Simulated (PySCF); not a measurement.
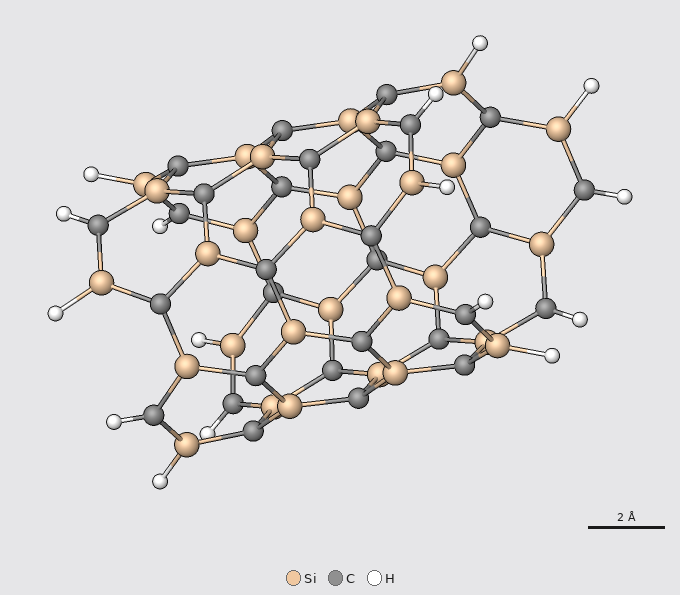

**Figure 1.** The structure (ball-and-stick view, seen at a tilt). Bond lengths as drawn: C–H 1.08 Å, C–Si 1.79 to 1.87 Å and H–Si 1.48 Å.

# NMR shielding calculation, with input and output: C$_{29}$H$_{16}$Si$_{29}$

- system: C$_{29}$H$_{16}$Si$_{29}$ ((4,4) SiC nanotube piece)
- method: GIAO KT3/pcSseg-1 NMR shielding, non-relativistic, gas phase (PySCF 2.14.0)

The geometry comes from this level: GFN2-xTB. Figures and captions count atoms from 1; the log counts them from 0 in places.

### Input
```
{"job": {"kind": "nmr", "xc": "KT3", "basis": "pcSseg-1", "pop": false}, "charge": 0, "multiplicity": 1}
Si     3.517233     0.010930    -6.079845
C      3.128023     1.755207    -6.085178
Si     2.314866     2.505017    -4.612473
C      0.948604     3.688972    -4.482261
C     -1.914708     3.209371    -2.955833
Si    -2.726591     2.585570    -4.468660
C     -3.613205     1.025515    -4.491677
C     -3.219269    -1.824540    -2.965689
Si    -2.618085    -2.658842    -4.474796
C     -1.068364    -3.562350    -4.498292
C      1.769998    -3.298404    -2.956509
Si     2.566613    -2.658107    -4.466644
C      3.335478    -1.015185    -4.569923
Si     3.284487    -0.038522    -2.971988
C      2.860508     1.732909    -3.012213
Si     2.300684     2.459861    -1.414695
C      0.788270     3.508234    -1.370263
Si    -0.101044     3.617820    -2.993462
C     -1.934304     3.168921     0.236979
Si    -2.562249     2.504307    -1.366154
C     -3.480297     0.903444    -1.378158
Si    -3.562267    -0.004887    -2.982853
C     -3.212183    -1.830259     0.219334
Si    -2.548069    -2.489117    -1.366460
C     -0.982157    -3.465638    -1.373550
Si    -0.065895    -3.575407    -2.969596
C      1.743568    -3.248430     0.234466
Si     2.410263    -2.593209    -1.351048
C      3.338204    -1.001989    -1.400559
Si     3.356199    -0.041635     0.184207
C      2.961278     1.757303     0.165129
Si     2.353352     2.441721     1.765007
C      0.803889     3.432545     1.823023
Si    -0.118487     3.543523     0.227371
C     -1.911385     3.148741     3.425145
Si    -2.573624     2.478884     1.820327
C     -3.509393     0.889743     1.827009
Si    -3.555532    -0.008985     0.219081
C     -3.264770    -1.844700     3.408744
Si    -2.569777    -2.496120     1.813771
C     -0.998436    -3.460251     1.832502
Si    -0.085215    -3.547683     0.236655
C      1.732278    -3.202755     3.415079
Si     2.394329    -2.538849     1.810984
C      3.329860    -0.954790     1.786016
Si     3.429386    -0.020605     3.378550
C      3.073120     1.788696     3.350847
Si     2.506499     2.634448     4.870493
C      0.959295     3.536800     4.930355
Si    -0.096159     3.501296     3.433886
Si    -2.751302     2.543400     4.931459
C     -3.668726     1.002219     4.939547
Si    -3.608323    -0.026403     3.427364
Si    -2.670856    -2.686691     4.919299
C     -1.126830    -3.599171     4.941716
Si    -0.084503    -3.544150     3.438519
Si     2.580817    -2.582954     4.912639
C      3.507829    -1.049407     4.891158
H      4.020769    -0.664109    -7.295015
H      3.191080     2.329292    -6.999979
H      0.557095     4.125104    -5.392337
H     -2.664471     3.387974    -5.706855
H     -4.055842     0.639538    -5.398762
H     -3.432772    -2.595840    -5.706091
H     -0.689475    -4.015588    -5.403184
H      2.608299    -3.504761    -5.682126
H      3.362244     2.573183     6.074002
H      0.596085     3.984950     5.844164
H     -2.686788     3.355251     6.165319
H     -4.125568     0.620268     5.841405
H     -3.494804    -2.625829     6.144665
H     -0.750013    -4.050349     5.848707
H      2.517960    -3.388083     6.150766
H      3.967204    -0.656301     5.786645
```

The first line tells a small driver script what to run in PySCF; the rest is the geometry in Å.

Launch command:
```bash
OMP_NUM_THREADS=8 python <driver script> task.json out
```

### Output
```
start: PBE on a coarse grid of 82120 points
cycle   1  E = -9501.3581278720  dE =  9.417e+00  |g| = 2.806e+00  |ddm| = 1.117e+01
cycle   2  E = -9493.3844218716  dE =  7.974e+00  |g| = 5.289e+00  |ddm| = 9.370e+00
cycle   3  E = -9503.2201639391  dE = -9.836e+00  |g| = 8.353e-01  |ddm| = 8.027e+00
cycle   4  E = -9503.3103567028  dE = -9.019e-02  |g| = 7.600e-01  |ddm| = 2.240e+00
cycle   5  E = -9503.4870434683  dE = -1.767e-01  |g| = 3.116e-01  |ddm| = 1.180e+00
cycle   6  E = -9503.5162428246  dE = -2.920e-02  |g| = 1.003e-01  |ddm| = 4.937e-01
cycle   7  E = -9503.5175447693  dE = -1.302e-03  |g| = 7.944e-02  |ddm| = 2.155e-01
cycle   8  E = -9503.5194895414  dE = -1.945e-03  |g| = 1.852e-02  |ddm| = 1.128e-01
cycle   9  E = -9503.5195708271  dE = -8.129e-05  |g| = 9.161e-03  |ddm| = 3.396e-02
final grid: 661468 points
cycle  10  E = -9595.3800834451  dE = -2.134e-01  |g| = 6.523e-01  |ddm| = 1.209e+00
cycle  11  E = -9595.3912238671  dE = -1.114e-02  |g| = 3.338e-01  |ddm| = 5.564e-01
cycle  12  E = -9595.3851369674  dE =  6.087e-03  |g| = 2.263e-01  |ddm| = 5.417e-01
cycle  13  E = -9595.4022231832  dE = -1.709e-02  |g| = 3.628e-02  |ddm| = 3.313e-01
cycle  14  E = -9595.4026425671  dE = -4.194e-04  |g| = 8.456e-03  |ddm| = 5.704e-02
cycle  15  E = -9595.4026658578  dE = -2.329e-05  |g| = 5.300e-03  |ddm| = 1.603e-02
cycle  16  E = -9595.4026765187  dE = -1.066e-05  |g| = 1.460e-03  |ddm| = 8.528e-03
cycle  17  E = -9595.4026757518  dE =  7.669e-07  |g| = 8.543e-04  |ddm| = 2.913e-03
cycle  18  E = -9595.4026689895  dE =  6.762e-06  |g| = 1.712e-04  |ddm| = 1.241e-03
cycle  19  E = -9595.4026740510  dE = -5.061e-06  |g| = 9.095e-05  |ddm| = 3.056e-04
converged SCF energy = -9595.4026740510

GIAO shielding tensors (ppm)
atom      isotropic    diamagn.    paramagn.     s11        s22        s33       span
  0 Si     273.416     889.550    -616.134    118.998    337.578    363.673    244.675
  1 C       97.802     272.350    -174.548     13.593    108.346    171.468    157.875
  2 Si     255.278     902.163    -646.885    163.273    254.485    348.077    184.804
  3 C      117.133     280.943    -163.810     64.839    117.762    168.798    103.960
  4 C      101.171     301.084    -199.913     63.725     78.282    161.506     97.781
  5 Si     259.667     896.238    -636.571    107.050    308.132    363.820    256.770
  6 C       99.340     280.444    -181.104     15.090    116.975    165.954    150.864
  7 C      104.137     301.165    -197.029     65.574     81.233    165.603    100.029
  8 Si     259.713     896.102    -636.389    105.534    310.451    363.154    257.620
  9 C       98.272     280.282    -182.010     14.391    116.878    163.547    149.156
 10 C      102.591     303.194    -200.603     64.052     78.816    164.905    100.853
 11 Si     256.629     896.469    -639.840    113.977    289.797    366.113    252.136
 12 C       86.280     296.026    -209.745     27.355     65.805    165.681    138.327
 13 Si     259.697     911.553    -651.856    183.447    241.529    354.116    170.669
 14 C       94.956     305.322    -210.366     64.263     66.302    154.304     90.041
 15 Si     252.075     914.221    -662.145    195.302    211.218    349.706    154.405
 16 C       91.892     309.189    -217.297     59.767     63.881    152.028     92.261
 17 Si     244.617     906.362    -661.745    165.087    222.547    346.215    181.128
 18 C      102.739     311.530    -208.790     68.775     80.906    158.538     89.763
 19 Si     251.068     912.593    -661.525    194.703    208.358    350.142    155.439
 20 C       95.585     308.925    -213.340     61.838     68.999    155.918     94.081
 21 Si     254.080     906.276    -652.197    192.638    217.608    351.992    159.354
 22 C      105.541     311.533    -205.992     71.718     81.652    163.253     91.535
 23 Si     249.672     912.798    -663.126    189.226    206.870    352.919    163.692
 24 C       94.812     309.149    -214.337     61.595     67.831    155.011     93.416
 25 Si     259.069     905.996    -646.927    189.611    231.169    356.428    166.818
 26 C      105.524     311.923    -206.398     71.767     83.651    161.154     89.387
 27 Si     252.819     913.294    -660.475    191.124    211.032    356.302    165.179
 28 C       95.398     312.177    -216.779     62.015     69.173    155.007     92.992
 29 Si     258.236     915.438    -657.202    207.647    218.402    348.659    141.013
 30 C      103.200     312.029    -208.829     70.450     79.019    160.131     89.681
 31 Si     251.497     912.854    -661.357    197.513    203.592    353.386    155.873
 32 C       92.805     308.785    -215.980     58.320     63.093    157.002     98.682
 33 Si     258.825     914.119    -655.294    201.899    216.670    357.906    156.007
 34 C      103.079     300.013    -196.934     67.216     78.590    163.431     96.215
 35 Si     249.963     912.204    -662.241    193.284    203.816    352.790    159.506
 36 C       94.108     308.474    -214.365     61.391     66.664    154.271     92.881
 37 Si     261.034     914.190    -653.156    207.150    219.682    356.271    149.121
 38 C      104.471     300.163    -195.692     67.739     81.452    164.223     96.484
 39 Si     249.327     912.226    -662.898    191.820    205.022    351.140    159.319
 40 C       93.482     308.730    -215.248     60.149     65.229    155.066     94.917
 41 Si     258.655     914.166    -655.511    202.951    217.982    355.034    152.084
 42 C      103.758     300.419    -196.660     66.378     80.110    164.787     98.409
 43 Si     248.888     912.603    -663.715    191.647    202.751    352.267    160.621
 44 C       91.121     309.063    -217.942     56.541     65.050    151.771     95.230
 45 Si     254.856     905.723    -650.867    201.890    208.740    353.938    152.049
 46 C      104.475     299.743    -195.269     67.061     81.628    164.735     97.675
 47 Si     261.904     894.670    -632.766    107.220    315.717    362.776    255.556
 48 C       96.660     279.020    -182.361     12.006    113.144    164.829    152.822
 49 Si     252.263     905.383    -653.120    195.181    210.143    351.464    156.284
 50 Si     261.576     894.471    -632.895    106.883    314.207    363.637    256.754
 51 C       98.143     278.998    -180.855     13.781    115.051    165.598    151.816
 52 Si     253.608     905.168    -651.561    196.025    213.295    351.503    155.479
 53 Si     260.985     894.369    -633.384    107.877    312.497    362.582    254.705
 54 C       97.598     278.893    -181.295     13.569    114.178    165.046    151.477
 55 Si     252.372     905.195    -652.823    195.712    210.205    351.199    155.487
 56 Si     262.855     894.782    -631.927    108.828    316.692    363.045    254.217
 57 C       97.564     279.175    -181.610     12.739    114.128    165.826    153.087
 58 H       24.688      26.984      -2.296     20.818     22.643     30.604      9.786
 59 H       26.360      26.284       0.076     23.963     26.109     29.008      5.044
 60 H       27.798      34.662      -6.864     24.318     27.482     31.593      7.276
 61 H       24.713      32.703      -7.990     21.139     23.165     29.835      8.696
 62 H       26.500      34.669      -8.169     24.207     26.682     28.612      4.406
 63 H       24.694      32.539      -7.844     21.082     22.980     30.021      8.940
 64 H       26.464      34.611      -8.147     24.509     26.569     28.314      3.806
 65 H       24.451      32.739      -8.288     20.581     23.175     29.597      9.016
 66 H       24.707      31.267      -6.561     20.889     23.117     30.114      9.225
 67 H       26.320      32.746      -6.426     24.124     26.423     28.412      4.288
 68 H       24.666      30.996      -6.330     20.919     23.013     30.066      9.147
 69 H       26.378      32.552      -6.175     24.084     26.539     28.511      4.428
 70 H       24.668      30.902      -6.235     20.884     23.029     30.091      9.207
 71 H       26.377      32.560      -6.183     24.088     26.526     28.517      4.429
 72 H       24.684      31.259      -6.575     20.976     22.984     30.092      9.116
 73 H       26.400      33.025      -6.626     24.108     26.605     28.485      4.377
```

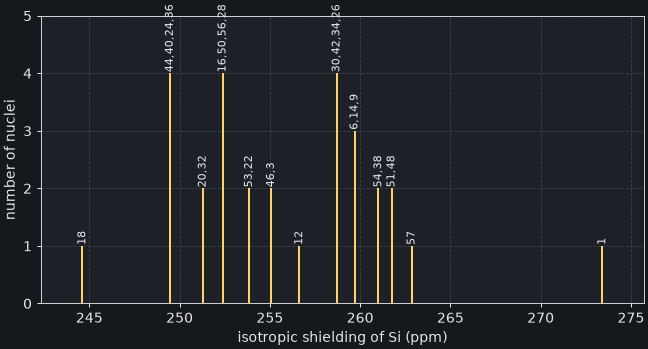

**Figure 2.** Isotropic shieldings of the silicon nuclei in this fixed geometry, labelled by atom number; shielding grows to the right, so chemical shift grows to the left. The least shielded is Si18 (244.6 ppm), the most shielded Si1 (273.4 ppm).

### Key numbers

| quantity | value |
| --- | --- |
| outcome | converged |
| total energy | −9595.402674 hartree |
| HOMO | −4.81 eV |
| LUMO | −3.08 eV |
| dipole moment | 1.89 D |
| isotropic shielding, Si | 244.6 to 273.4 ppm |
| isotropic shielding, C | 86.3 to 117.1 ppm |
| isotropic shielding, H | 24.5 to 27.8 ppm |
| hardware | 8 CPU threads, shared host |
| wall time | 2 min (CPU time 11 min) |
| peak memory | 5.8 GiB |

Hardware used: 8 threads of Arm Neoverse V1. The machine was shared with other jobs.
